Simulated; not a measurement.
Run report: SnSe, single-point calculation

System: SnSe (slab, 8 atoms in the cell).
Method: DFT, PBE, dispersion d3bj, plane waves, PAW, no spin polarisation.

Figures and captions count atoms from 1; the log counts them from 0 in places.

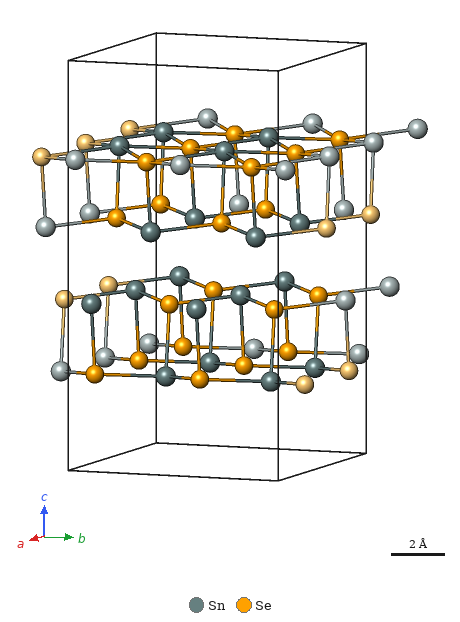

**Figure 1.** The input geometry (ball-and-stick view of the 2 × 2 repeat of the cell, with the vacuum cut short, seen slightly off an axis; neighbours outside the cell are drawn fainter).

**Input file**
```yaml
crystal:
  lattice:
    - [4.5066406035, 0.0, 0.0]
    - [0.0, 4.2645105321, 0.0]
    - [0.0, 0.0, 44.0427936502]
  atoms:
    - { symbol: Sn, position: [0.0679570476, 0.25, 0.4688444508] }
    - { symbol: Sn, position: [0.5697565728, 0.75, 0.40249349] }
    - { symbol: Se, position: [0.4889604416, 0.75, 0.4638129371] }
    - { symbol: Se, position: [0.9889959934, 0.25, 0.4071940686] }
    - { symbol: Sn, position: [0.4320429524, 0.25, 0.59755995] }
    - { symbol: Sn, position: [0.9134386679, 0.75, 0.5311297077] }
    - { symbol: Se, position: [0.007862993, 0.75, 0.5927513086] }
    - { symbol: Se, position: [0.4978620864, 0.25, 0.5362140873] }
  periodic: [true, true, false]
basis:
  ecutwfc: 420
kpoints:
  mp_grid: { grid: [6, 8, 1], shift: [0.5, 0.5, 0.0] }
hamiltonian:
  xc: pbe
  dispersion: d3bj
scf:
  occupations: { method: gaussian, width: 0.02 }
output:
  forces: true
  eigenvalues: true
  stress: true
```

Command:
```bash
dft run input.yaml --threads 2 --pin off --max-ram 5120MiB --backend cpu --events-out ev --progress --plain --runs-dir out
```

**The program's output**
```
Engine: dft, x86_64-unknown-linux-gnu
Pseudopotentials: kind: paw
Pseudopotential: Sn, paw, valence charge 14, recommended cutoff 420 eV (normal), Sn.paw
Pseudopotential: Se, paw, valence charge 16, recommended cutoff 420 eV (normal), Se.paw
Functional definition: PBE
  parameter kappa = 0.804
  parameter beta = 0.06672455060314922
  exchange = pbe_x(kappa = kappa, mu = beta*pi^2/3)
  correlation = pbe_c(beta = beta)
Crystal: 8 atoms, lattice volume = 846.442 Å³
Basis set: ecut = 420 eV, 16595 PW (Γ), exchange–correlation on 64×60×600 points (8 copies of the dense FFT grid, shifted against one another)
Bands: 72, of which v1, the nominal top of the filled ones, is band 60 counted from 1 (59 counted from 0)
Symmetry: 2 space group operations
Space group: Pm (ITA 6), of the structure as read, at distance tolerance 9.5e-5 Å
k-points: 12 of 48 (time reversal used)
Non-local potential: Sn, projectors of the file, l = 0: 2, l = 1: 2, l = 2: 2, l = 3: 2
Non-local potential: Se, projectors of the file, l = 0: 2, l = 1: 2, l = 2: 3, l = 3: 1
PAW form: soft (Blöchl's): semilocal exchange-correlation on the pseudo side does not see the compensation charge
PAW one-centre angular grid: Sn, 590 points (default); XC on 64 Gauss nodes
PAW one-centre angular grid: Se, 590 points (default); XC on 64 Gauss nodes
Initial density: superposition of atomic densities (neutral atoms: chi_scale 0, normalization atom), corrected by the library's trained network
Initial wavefunctions: pseudopotential atomic-orbital guess
Functional: x = pbe(κ = 0.804, μ = 0.2195149727645171), c = pbe(β = 0.06672455060314922)
SCF iter   1: F=—  HF=-45978.799075 eV  |F-HF|=—  |Δ(HF+E_count)|=         —  Δρ=8.36e-4  dr2=2.10e-2  ethr=1.77e-3  ⟨swp⟩=12.4  Hψ=4545  notcnv=0  defer=4
preconditioner: auto → Resta (q_TF=auto, 1.970 Å⁻¹)  ε∞=1.5  [insulator: Δε(μ)=1.360 eV  Ē_g=16.451 eV  σ=0.020 eV  W_gap=1.00  n_scr=102 (ndim 8)  ℏωp=11.4 eV  f_vac=0.717  D(μ)=0.00/eV (n_scr^D=0)  ε∞_Penn≈1.5  vacuum switching on, ρ_ref=2.0e-2 e/Å³]
SCF iter   2: F=—  HF=-45978.798771 eV  |F-HF|=—  |Δ(HF+E_count)|=   3.04e-4  Δρ=7.06e-4  dr2=5.95e-2  ethr=1.75e-5  ⟨swp⟩=5.3  Hψ=2299  notcnv=0  defer=71
SCF iter   3: F=—  HF=-45978.792485 eV  |F-HF|=—  |Δ(HF+E_count)|=   6.29e-3  Δρ=3.33e-4  dr2=3.59e-3  ethr=1.75e-5  ⟨swp⟩=3.2  Hψ=1078  notcnv=0  defer=71
SCF iter   4: F=—  HF=-45978.792456 eV  |F-HF|=—  |Δ(HF+E_count)|=   2.91e-5  Δρ=1.38e-4  dr2=1.56e-4  ethr=2.99e-6  ⟨swp⟩=3.0  Hψ=1081  notcnv=0  defer=71
SCF iter   5: F=—  HF=-45978.792670 eV  |F-HF|=—  |Δ(HF+E_count)|=   2.14e-4  Δρ=5.83e-5  dr2=1.44e-4  ethr=1.30e-7  ⟨swp⟩=3.1  Hψ=1527  notcnv=0  defer=71
SCF iter   6: F=—  HF=-45978.792708 eV  |F-HF|=—  |Δ(HF+E_count)|=   3.80e-5  Δρ=4.80e-5  dr2=4.06e-4  ethr=1.20e-7  ⟨swp⟩=2.5  Hψ=1041  notcnv=0  defer=71  recentre
SCF iter   7: F=—  HF=-45978.792682 eV  |F-HF|=—  |Δ(HF+E_count)|=   2.63e-5  Δρ=2.65e-5  dr2=1.98e-5  ethr=1.20e-7  ⟨swp⟩=2.8  Hψ=1086  notcnv=0  defer=71
SCF iter   8: F=—  HF=-45978.792587 eV  |F-HF|=—  |Δ(HF+E_count)|=   9.42e-5  Δρ=5.75e-6  dr2=3.62e-7  ethr=1.65e-8  ⟨swp⟩=2.2  Hψ=1326  notcnv=0  defer=71
SCF iter   9: F=-45978.792588 eV  HF=-45978.792588 eV  |F-HF|=7.77e-8  |Δ(HF+E_count)|=   2.43e-7  Δρ=2.54e-6  dr2=4.99e-8  ethr=8.33e-11  ⟨swp⟩=19.6  Hψ=5163  notcnv=0
SCF 1 converged in 9 iterations: F = -45978.792588 eV  dr2 = 4.99e-8
  greatest PAW one-centre occupation: 1.000 electrons in one spin orbital (limit 2), on the Se atom at site 7 (counted from 0), in its partial waves of l = 2
```

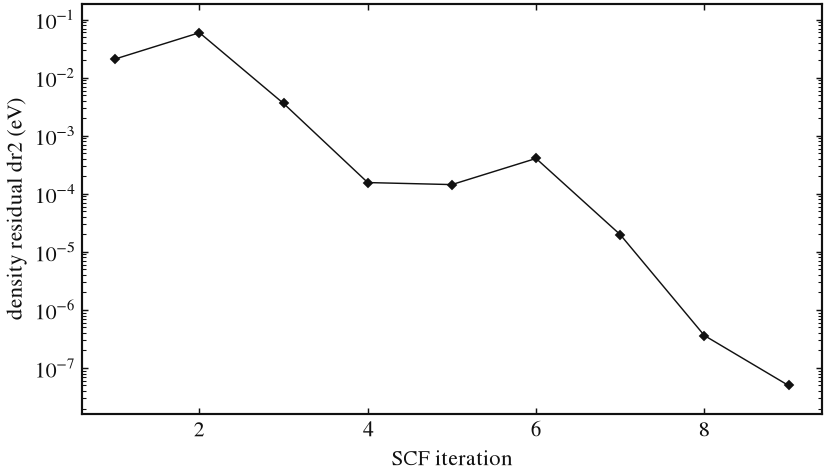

**Figure 2.** Convergence of the self-consistent field: density residual dr2 against the SCF iteration. The residual falls unevenly and jumps up by a factor of two or more 2 times on the way down.

```
SCF converged after 9 iterations
Free energy (F): -45978.792588 eV
Harris-Foulkes:  -45978.792588 eV  (|F-HF|=7.77e-8)
Internal energy: -45978.792588 eV  (E = F + TS)
E sigma→0 (E₀):  -45978.792588 eV
Fermi energy:    -3.965844 eV
--- Per-component energies (eV) ---
  E_band       = -3475.929278
  E_kinetic    = 1212.632250
  E_local      = -512066.245703  (includes V_loc(G=0)·N_el)
  E_nonlocal   = -2514.132525
  E_hartree    = 255597.486558
  E_xc         = -1948.125748
  E_vxc        = -776.561192  (∫ρ·V_xc dr)
  E_paw        = -24178.931694  (= ΣΔE_a)
  E_vpaw       = -526.604780  (= ΣTr[D̂ρ^β])
  E_aug_tail   = -0.002331  (compensation charges beyond the density's cutoff)
  E_ewald      = 237920.875902
  E_disp       = -2.349297  (pairwise vdW)
  E_smearing   = -0.000000  (= −TS)
  E_closure    = -0.000000  (closes the sum)
  Σ components = -45978.792588   (vs F -45978.792588, Δ=0.00e0)
--- Forces (eV/Å), atoms counted from 1 ---
  atom   1  Sn     0.08669971    -0.00000000    -0.00137667
  atom   2  Sn    -0.00036978    -0.00000000    -0.00068368
  atom   3  Se    -0.00157784     0.00000000    -0.00323270
  atom   4  Se     0.00065339     0.00000000     0.00409781
  atom   5  Sn    -0.07947507     0.00000000     0.00064788
  atom   6  Sn    -0.00632848     0.00000000     0.00102275
  atom   7  Se    -0.00048083    -0.00000000    -0.00406153
  atom   8  Se     0.00087722    -0.00000000     0.00359369
  max |Σ_I F_I| component: 7.54e-6 eV/Å
--- 2D stress c σ (N/m, compression-positive) ---
       -1.159223      -0.000000       0.000000
       -0.000000      -1.299020      -0.000000
        0.000000       0.000000       0.000000
  P = ½ c Tr σ = -1.2291 N/m
--- Band table (eV; the first three rows and the last of 12) ---
  k-point 0: bands = ["-51.7179", "-51.7175", "-51.7023", "-51.7010", "-51.7006", "-51.7003", "-51.6952", "-51.6856", "-51.6798", "-51.6755", "-51.6199", "-51.6192", "-51.5967", "-51.5926", "-51.5924", "-51.5921", "-51.5851", "-51.5687", "-51.5601", "-51.5538", "-25.7386", "-25.7330", "-25.7265", "-25.7172", "-25.7087", "-25.7039", "-25.6941", "-25.6851", "-25.6811", "-25.6783", "-25.6760", "-25.6734", "-25.6626", "-25.6571", "-25.6510", "-25.6499", "-25.6357", "-25.6297", "-25.6287", "-25.6228", "-17.8246", "-17.6143", "-16.7844", "-16.5797", "-11.4332", "-10.7711", "-9.8250", "-9.6673", "-8.5934", "-7.6968", "-7.6068", "-7.2812", "-7.1274", "-6.9191", "-6.3569", "-6.1888", "-5.8693", "-5.7616", "-5.0466", "-4.8900", "-3.1545", "-1.7848 (-1.7848°)", "-1.6536 (-1.6536°)", "-1.4120 (-1.4120°)", "-1.2924 (-1.2924°)", "-1.2434 (-1.2434°)", "-1.0420 (-1.0420°)", "-0.4245 (-0.4245°)", "-0.1511 (-0.1569°)", "0.0769", "0.1903", "0.4144"]
  k-point 1: bands = ["-51.7179", "-51.7175", "-51.7023", "-51.7010", "-51.7006", "-51.7003", "-51.6952", "-51.6856", "-51.6798", "-51.6755", "-51.6199", "-51.6192", "-51.5967", "-51.5926", "-51.5924", "-51.5921", "-51.5851", "-51.5687", "-51.5601", "-51.5538", "-25.7365", "-25.7341", "-25.7230", "-25.7205", "-25.7104", "-25.7011", "-25.6931", "-25.6835", "-25.6819", "-25.6778", "-25.6747", "-25.6729", "-25.6631", "-25.6570", "-25.6512", "-25.6500", "-25.6372", "-25.6301", "-25.6291", "-25.6221", "-17.6808", "-17.4854", "-16.7450", "-16.5800", "-11.5882", "-11.0363", "-10.2241", "-10.1504", "-8.4305", "-7.7973", "-7.6941", "-7.2116", "-6.7216", "-6.5888", "-6.4033", "-6.3100", "-5.5814", "-5.3590", "-5.0176", "-4.9512", "-2.9810", "-2.6605", "-2.1428", "-1.6239 (-1.6239°)", "-1.4069 (-1.4069°)", "-1.3508 (-1.3508°)", "-1.0379 (-1.0379°)", "-0.7859 (-0.7859°)", "-0.3640 (-0.3640°)", "-0.1424 (-0.1427°)", "0.0742", "0.3090"]
  k-point 2: bands = ["-51.7179", "-51.7174", "-51.7023", "-51.7010", "-51.7006", "-51.7003", "-51.6952", "-51.6856", "-51.6798", "-51.6755", "-51.6199", "-51.6191", "-51.5967", "-51.5926", "-51.5925", "-51.5921", "-51.5851", "-51.5687", "-51.5602", "-51.5538", "-25.7394", "-25.7302", "-25.7256", "-25.7176", "-25.7103", "-25.6991", "-25.6922", "-25.6856", "-25.6799", "-25.6784", "-25.6741", "-25.6700", "-25.6629", "-25.6564", "-25.6520", "-25.6496", "-25.6392", "-25.6320", "-25.6282", "-25.6210", "-17.4214", "-17.2603", "-16.7193", "-16.6313", "-11.7881", "-11.3511", "-10.9233", "-10.6975", "-8.1031", "-7.6291", "-7.5170", "-6.9647", "-6.4484", "-6.3665", "-6.2726", "-6.2374", "-5.5244", "-5.2934", "-5.0803", "-4.9687", "-3.2721", "-2.8265", "-2.6278", "-2.4175", "-1.8957", "-1.8273", "-1.5132", "-1.2087", "-0.7794 (-0.7794°)", "-0.5118 (-0.5118°)", "-0.0116", "0.1343"]
  k-point 11: bands = ["-51.7179", "-51.7174", "-51.7023", "-51.7010", "-51.7006", "-51.7003", "-51.6952", "-51.6855", "-51.6798", "-51.6755", "-51.6199", "-51.6191", "-51.5967", "-51.5926", "-51.5925", "-51.5921", "-51.5851", "-51.5687", "-51.5602", "-51.5538", "-25.7487", "-25.7362", "-25.7238", "-25.7125", "-25.7082", "-25.7033", "-25.6930", "-25.6867", "-25.6846", "-25.6775", "-25.6733", "-25.6649", "-25.6601", "-25.6545", "-25.6502", "-25.6447", "-25.6394", "-25.6326", "-25.6280", "-25.6208", "-16.8719", "-16.7962", "-16.6908", "-16.6509", "-11.2635", "-10.9438", "-10.8982", "-10.8588", "-8.9440", "-8.7314", "-8.6243", "-8.3801", "-7.7507", "-7.6149", "-7.5049", "-7.1916", "-6.2962", "-6.0077", "-5.8150", "-5.7519", "-1.9709", "-1.4496", "-1.3909", "-1.2393", "-0.3282", "-0.1806", "0.0197", "0.0796", "0.6945", "0.9317 (0.9317°)", "1.2108", "1.3064"]
  ° read free of the cell's end (the report's vacuum.weakly_bound_levels)
```

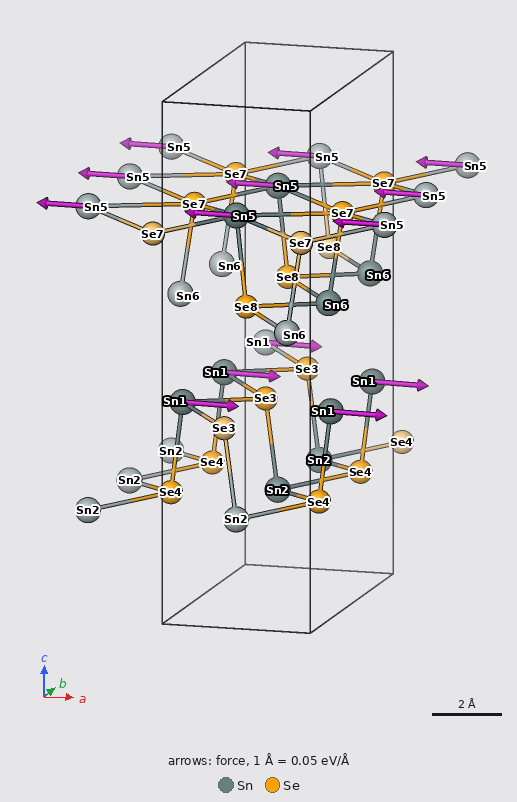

**Figure 3.** Forces on the atoms as pink arrows (ball-and-stick view of the 1 × 2 repeat of the cell, with the vacuum cut short, seen slightly off an axis; neighbours outside the cell are drawn fainter; atoms are numbered from 1 in the order of the input); the smallest are left out. The largest act on Sn1 (0.09 eV/Å); Sn5 (0.08 eV/Å). The geometry is not a stationary point of this energy.

**Summary**

```tsv
quantity	value
outcome	converged
electrons treated	120
free energy	−45978.7926 eV
Fermi energy	−3.966 eV
gap on the k-point mesh	1.35 eV
largest force (length of the vector)	0.087 eV/Å
hardware	2 threads of AMD EPYC (Zen 5), 64 GiB of memory available, shared host
wall time	13 s (CPU time 26 s)
peak memory	1.4 GiB
```

**Remarks**

Settings chosen away from the usual ones: kpoints.mp_grid.shift set to [0.5, 0.5, 0.0].
